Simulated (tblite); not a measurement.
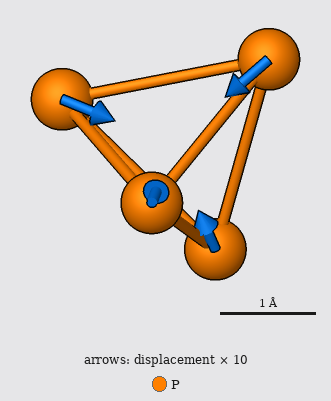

This is a relaxation of P4. The starting structure is drawn; blue arrows show the displacements, 10 times their true length. The two geometries are superimposed by the best rigid fit.

The picture is a ball-and-stick view, seen from a free direction.

These are results of tblite 0.8.0, GFN2-xTB geometry optimisation, gas phase, not measurements. 

**Describe the change and its energy.**

After 6 geometry steps the energy has fallen by 7.21 kcal/mol. The atom that moves furthest after the best rigid fit is a P atom (0.065 Å). Among the contacts that change: P–P 2.293 → 2.185 Å, P–P 2.270 → 2.185 Å. The run took 0.02 s on 1 thread of Arm Neoverse V2, on a shared host.
